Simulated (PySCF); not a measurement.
# C3H8FGeP: runs on many settings, part 2 of 2

PySCF 2.14.0. Atoms count from 0. The steps go on from the part before.

### Step 6. Spin-spin couplings: BLYP/pcseg-1

The job: settings as JSON, then the geometry in Å.

```
{"job": {"kind": "j", "xc": "BLYP", "basis": "pcseg-1", "scf": {"aux": "def2-universal-jfit", "max_cycle": 80}}, "charge": 0, "multiplicity": 1}
F     -1.616130     2.160650    -0.535731
C     -1.211669     0.817192    -0.634678
C     -1.947214    -0.223105     0.213185
C     -0.493051     0.186898     0.567713
Ge     1.062069    -1.069861     0.225151
P      3.100512    -0.015505    -0.358405
H     -0.906155     0.590558    -1.685259
H     -2.764536     0.137909     0.875335
H     -2.129489    -1.223322    -0.237921
H     -0.391956     0.860208     1.452025
H      1.244435    -1.974548     1.477132
H      0.596733    -2.041089    -0.899652
H      3.013914     0.886174     0.750076
H      2.441839     0.907359    -1.231803
```

Method: BLYP/pcseg-1 indirect spin-spin coupling, non-relativistic, gas phase.

Log:

```text
final grid: 113168 points
cycle   1  E = -2636.9201194721  dE = -3.865e-01  |g| = 5.451e-01  |ddm| = 3.745e+00
cycle   2  E = -2636.7970228980  dE =  1.231e-01  |g| = 9.464e-01  |ddm| = 1.504e+00
cycle   3  E = -2636.9835334438  dE = -1.865e-01  |g| = 9.330e-02  |ddm| = 9.578e-01
cycle   4  E = -2636.9849377642  dE = -1.404e-03  |g| = 4.561e-02  |ddm| = 1.333e-01
cycle   5  E = -2636.9854539062  dE = -5.161e-04  |g| = 8.783e-03  |ddm| = 5.886e-02
cycle   6  E = -2636.9854716822  dE = -1.778e-05  |g| = 3.966e-03  |ddm| = 1.493e-02
cycle   7  E = -2636.9854762275  dE = -4.545e-06  |g| = 1.051e-03  |ddm| = 6.534e-03
cycle   8  E = -2636.9854765617  dE = -3.342e-07  |g| = 2.713e-04  |ddm| = 1.802e-03
cycle   9  E = -2636.9854765834  dE = -2.169e-08  |g| = 7.011e-05  |ddm| = 4.284e-04
cycle  10  E = -2636.9854765848  dE = -1.403e-09  |g| = 2.436e-05  |ddm| = 1.346e-04
cycle  11  E = -2636.9854765849  dE = -1.619e-10  |g| = 1.201e-05  |ddm| = 4.499e-05
converged SCF energy = -2636.9854765849

Indirect spin-spin couplings (Hz)
  i      j    bonds     total        FC       PSO       DSO        SD
  0 F    1 C    1   -277.285  -314.850    20.794     0.919    15.852
  0 F    2 C    2     11.344    11.611     0.292    -0.082    -0.477
  0 F    3 C    2      7.616     8.652    -0.481     0.042    -0.598
  0 F    5 P    4      1.308     1.583    -0.076    -0.136    -0.062
  0 F    6 H    2     55.165    49.971     8.558    -0.804    -2.561
  0 F    7 H    3     11.293    10.220     1.724     0.078    -0.728
  0 F    8 H    3      3.781     4.241     1.117    -1.557    -0.019
  0 F    9 H    3     16.851    15.566     1.691     0.441    -0.849
  0 F   10 H    4      4.339     5.525     0.247    -1.476     0.044
  0 F   11 H    4      0.311     0.687     0.496    -0.880     0.008
  0 F   13 H    5      0.546     0.122     0.091     0.465    -0.132
  1 C    2 C    1     24.169    25.173    -1.259     0.255         -
  1 C    3 C    1     18.015    19.077    -1.373     0.311         -
  1 C    5 P    3     -0.286    -0.051    -0.156    -0.020    -0.059
  1 C    6 H    1    202.562   201.918    -0.580     1.225         -
  1 C    7 H    2     -2.535    -2.534     0.114    -0.115         -
  1 C    8 H    2      0.514     0.363     0.209    -0.058         -
  1 C    9 H    2     -2.983    -3.086     0.073     0.030         -
  1 C   10 H    3      7.743     8.178     0.111    -0.546         -
  1 C   11 H    3      0.431     0.245     0.059     0.126         -
  2 C    3 C    1     16.426    16.464    -0.299     0.261         -
  2 C    5 P    3     -2.943    -2.148    -0.588    -0.124    -0.083
  2 C    6 H    2      1.954     1.971     0.163    -0.181         -
  2 C    7 H    1    176.089   174.766     0.475     0.848         -
  2 C    8 H    1    169.462   168.034     0.551     0.878         -
  2 C    9 H    2     -1.544    -1.800     0.332    -0.076         -
  2 C   10 H    3     -0.290    -0.103     0.024    -0.211         -
  2 C   11 H    3      1.283     1.125     0.027     0.130         -
  2 C   12 H    4     -0.268    -0.121     0.056    -0.203         -
  3 C    5 P    2     -5.985    -5.249    -0.874    -0.081     0.218
  3 C    6 H    2      3.109     2.974     0.162    -0.028         -
  3 C    7 H    2     -1.713    -2.037     0.390    -0.065         -
  3 C    8 H    2     -1.133    -1.515     0.414    -0.032         -
  3 C    9 H    1    171.679   169.907     0.488     1.283         -
  3 C   10 H    2      9.034     9.454    -0.056    -0.364         -
  3 C   11 H    2      6.179     6.514    -0.008    -0.328         -
  3 C   12 H    3      1.844     1.782    -0.088     0.151         -
  3 C   13 H    3      2.145     2.065    -0.092     0.172         -
  5 P    6 H    4     -0.429    -0.085    -0.229     0.009    -0.124
  5 P    7 H    4     -0.912    -0.479    -0.039    -0.458     0.063
  5 P    8 H    4     -0.668    -0.018    -0.126    -0.485    -0.039
  5 P    9 H    3     -0.755    -0.005    -0.295    -0.191    -0.264
  5 P   10 H    2     21.862    22.807    -0.201    -0.715    -0.028
  5 P   11 H    2     23.207    24.071    -0.142    -0.699    -0.023
  5 P   12 H    1    139.145   134.140     3.415     0.661     0.929
  5 P   13 H    1    140.144   135.229     3.318     0.673     0.924
  6 H    7 H    3      0.664     1.312     1.594    -2.242         -
  6 H    8 H    3      3.905     3.534     0.233     0.138         -
  6 H    9 H    3      1.404     1.925     1.572    -2.093         -
  6 H   10 H    4     -2.099    -0.039     0.450    -2.510         -
  6 H   11 H    4      1.027     0.043    -0.503     1.487         -
  6 H   12 H    5     -0.182     0.050     0.097    -0.329         -
  6 H   13 H    5      1.012     0.080    -0.670     1.602         -
  7 H    8 H    2     -4.837    -4.503     2.031    -2.364         -
  7 H    9 H    3      9.263     8.769     0.156     0.338         -
  7 H   10 H    4     -0.424    -0.021     0.391    -0.793         -
  7 H   11 H    4     -0.377    -0.047     0.674    -1.003         -
  7 H   12 H    5     -0.355    -0.058     0.360    -0.657         -
  8 H    9 H    3      5.983     6.437     1.663    -2.116         -
  8 H   10 H    4      0.691     1.144     0.029    -0.483         -
  8 H   11 H    4      1.427     0.095    -0.653     1.986         -
  8 H   12 H    5     -0.710    -0.000     0.375    -1.085         -
  8 H   13 H    5     -0.276     0.063     0.251    -0.591         -
  9 H   10 H    3     -0.454    -0.069     0.123    -0.508         -
  9 H   11 H    3      4.936     7.245     0.830    -3.139         -
  9 H   12 H    4      0.677    -0.026    -0.446     1.148         -
 10 H   11 H    2      4.399     7.083     0.417    -3.102         -
 10 H   12 H    3     -0.052     0.483     0.089    -0.624         -
 10 H   13 H    3      5.820     8.671     0.499    -3.349         -
 11 H   12 H    3      6.276     9.156     0.492    -3.371         -
 11 H   13 H    3     -0.709    -0.039     0.088    -0.759         -
 12 H   13 H    2     -9.200    -9.627     0.614    -0.187         -
```

It took 60 s on 1 thread, shared host.

All coordinates were scaled by 1.03, so these values belong to a distorted geometry and are kept out of the summary. Its HOMO lies at -6.23 eV, against -9.26 eV in step 4 (wB97X-D/def2-SVP), a different level, so the two don't compare directly.

### Step 7. Comparing the runs: electronic excitations

Excitations and ground-state properties, with basis size and wall time:

| run | lowest singlet (eV) | brightest (eV) | f | gap (eV) | α (Å³) | μ (D) | functions | time |
| --- | --- | --- | --- | --- | --- | --- | --- | --- |
| PBE0/def2-SVPD | 6.65 | 6.72 | 0.222 | 7.60 | 13.80 | 1.01 | 209 | 91 s |
| CAM-B3LYP/pcSseg-1 in acetonitrile | 7.11 | 7.16 | 0.523 | 10.25 | 16.82 | 1.02 | 173 | 80 s |

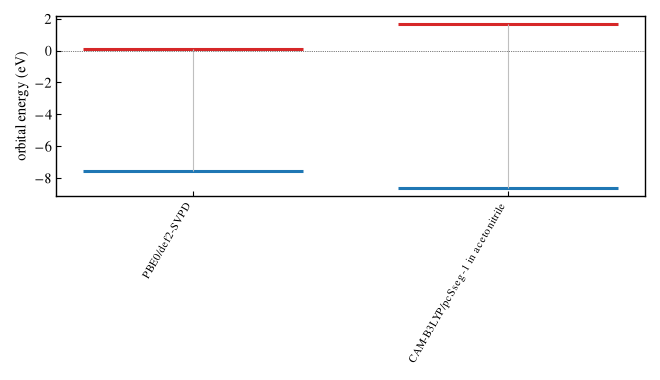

HOMO (blue) and LUMO (red) run by run.

### Step 8. What came out

What follows sums up all 2 parts.

| quantity | value |
| --- | --- |
| 13C shifts against TMS (PBE0/pcSseg-1) | 74.6, 14.0, 11.0 ppm |
| 1H shifts against TMS (PBE0/pcSseg-1, means over atoms taken as alike) | 4.37, 4.37, 3.31, 1.38, 1.33, 0.68, 0.49 ppm |
| 19F shifts against CFCl3 (PBE0/pcSseg-1) | -228.4 ppm |
| 73Ge shifts against GeMe4 (PBE0/pcSseg-1) | -131 ppm |
| 31P shifts against H3PO4 (PBE0/pcSseg-1) | -305.2 ppm |
| lowest singlet (PBE0/def2-SVPD) | 6.65 eV (187 nm), f = 0.033 |
| brightest single state of those computed | state 2, 6.72 eV, f = 0.222 |
| lowest triplet | 5.50 eV |
| largest coupling of the table (wB97X-D/def2-SVP) | 1J(F,C) F0–C1, -310.0 Hz |
| range of the lowest singlet | 6.65 to 7.11 eV |
| property runs in this session | 5, of which 0 failed and 1 gave unsound results |

What this shows: Single values in the summary come from the first run of each kind that ended normally (PBE0/pcSseg-1; PBE0/def2-SVPD; wB97X-D/def2-SVP), which need not be the best level. The most deshielded carbon is C1 (three-membered-ring carbon bearing a halogen), at 74.6 ppm: deshielded by the electronegative neighbour. At PBE0/pcSseg-1: The largest span, 307 ppm, is at Ge4, where the paramagnetic term is -1295 ppm. The first singlet state (HOMO→LUMO 0.60, HOMO→LUMO+1 0.30) lies at 6.65 eV and is weak; of the 6 states computed, the strongest absorption comes from state 2 at 6.72 eV. The lowest triplet lies 1.15 eV below the lowest singlet (triplets in Tamm-Dancoff, singlets in full TDDFT). In the run at wB97X-D/def2-SVP, the largest coupling of the table is F0–C1, -310.0 Hz, of which the Fermi-contact term gives -348.3 Hz. Couplings across rotatable bonds belong to this one conformer; where others are populated, the observed values are averages. The lowest singlet runs from 6.65 eV (PBE0/def2-SVPD) to 7.11 eV (CAM-B3LYP/pcSseg-1 in acetonitrile), while the orbital gap spans 7.60 to 10.25 eV. The lowest state need not be the same one in every run. The runs solved for a few states only, so the brightest column depends on that window. Spin-orbit coupling is left out, which matters for shieldings and couplings at and beside the heavy atoms. Couplings from bases without tight functions are rough.
